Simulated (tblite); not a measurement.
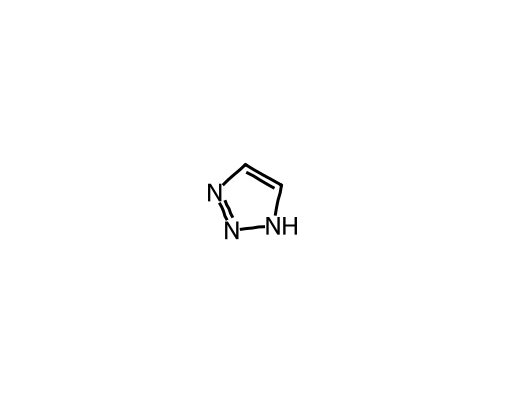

The picture comes from a calculation with tblite.

A structural formula.

Transcribe the drawing into SMILES.

c1c[nH]nn1

Give the formula, hydrogens included.

C2H3N3.

An optimisation with GFN2-xTB gave a structure of which point group?

Cs.

Run time: the GFN2-xTB harmonic vibrations run behind this (8 atoms in its input) took 0.1 s on one thread of Arm Neoverse V1, with a peak memory of 0.18 GiB. The host was shared, so the time is rough.
